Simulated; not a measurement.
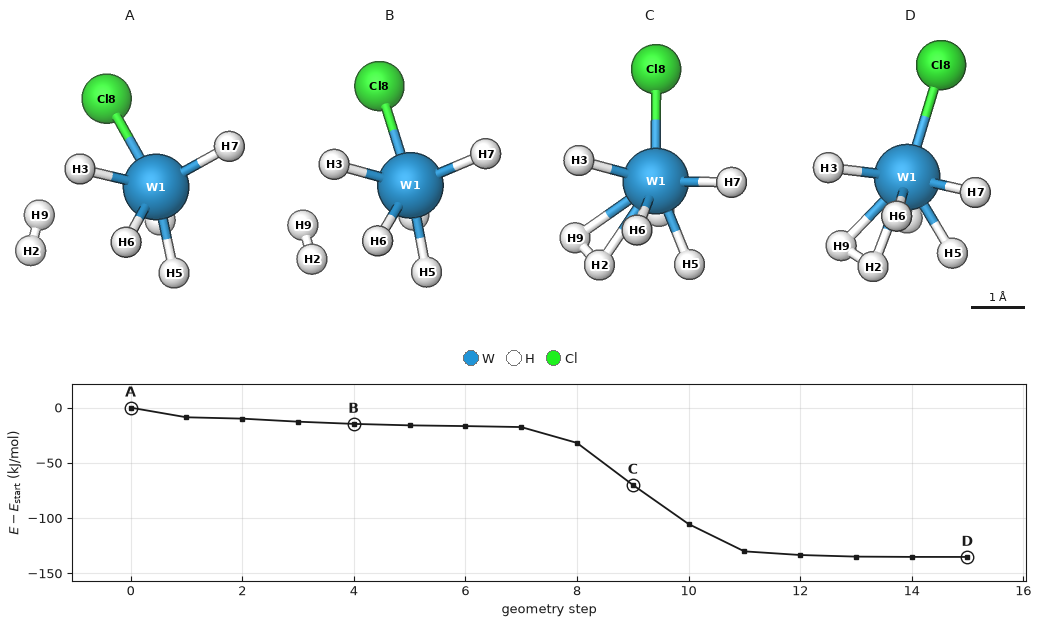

Frames of a relaxation of WH₇Cl, marked on the history of the run. Style: ball-and-stick. Shown at a tilt.

The run was meant to prepare an end point of a later path (reaction) calculation, from a guessed geometry; whether the relaxed structure still is that end point isn't judged here.

Computed with RKS B3LYP-D4/def2-SVP.

Input
```yaml
crystal:
  periodic: [false, false, false]
  atoms:
    - { symbol: W, position_ang: [0.236246, 0.245932, -0.399764] }
    - { symbol: H, position_ang: [0.177197, 0.200939, 2.516153] }
    - { symbol: H, position_ang: [1.411149, -0.631107, 0.39418] }
    - { symbol: H, position_ang: [-0.663921, 1.407203, 0.386366] }
    - { symbol: H, position_ang: [-1.359593, -0.122987, 0.037002] }
    - { symbol: H, position_ang: [-0.111861, -1.35565, 0.034075] }
    - { symbol: H, position_ang: [0.319008, 0.326656, -2.116257] }
    - { symbol: Cl, position_ang: [1.839324, 1.873993, 0.252286] }
    - { symbol: H, position_ang: [0.633551, 0.63962, 2.170059] }
basis:
  gaussian: { orbitals: def2-SVP }
hamiltonian:
  xc: b3lyp
  dispersion: d4
relax:
  f_tol: 0.03
  max_steps: 50
```

Launched with:
```bash
dft run input.yaml --threads 1 --pin off --max-ram 2048MiB --backend cpu --events-out ev --progress --plain --runs-dir out
```

> Describe the path.

The energy falls by 135.1 kJ/mol in 15 geometry steps. The largest force component goes from 1.1 to 0.012 eV/Å. The largest move after the best rigid fit is that of H2, 1.53 Å. By element the largest moves are H 1.53 Å, Cl 1.30 Å, W 0.74 Å. Near-neighbour distances that change, for instance: W1–H2 2.917 → 1.851 Å, W1–H9 2.630 → 1.841 Å, H2–H9 0.721 → 0.881 Å, W1–Cl8 2.376 → 2.298 Å. New bonds form, among them: W1–H2 (2.92 → 1.85 Å), W1–H9 (2.63 → 1.84 Å). Among the angles between lasting bonds that change: H5–W1–H7 108.2° → 58.8°, H3–W1–Cl8 75.8° → 104.2°, H5–W1–H6 62.3° → 74.3°. From step 0 to 4: H2 moves most (0.56 Å), energy −14.7 kJ/mol. From step 4 to 9: H2 moves most (0.64 Å), energy −55.1 kJ/mol. From step 9 to 15: Cl8 moves most (0.52 Å), energy −65.2 kJ/mol.

Limits of the set-up: the start holds two separate molecules, 2.3 Å apart at their closest, whose relative position is a soft coordinate.

Run time: the B3LYP-D4/def2-SVP relaxation behind this (9 atoms in its input) took 1.7 min (wall time) on one thread of Intel Xeon Platinum 8259CL (Skylake/Cascade Lake), with a peak memory of 0.18 GiB. The host was shared with other jobs. The program was a development build.
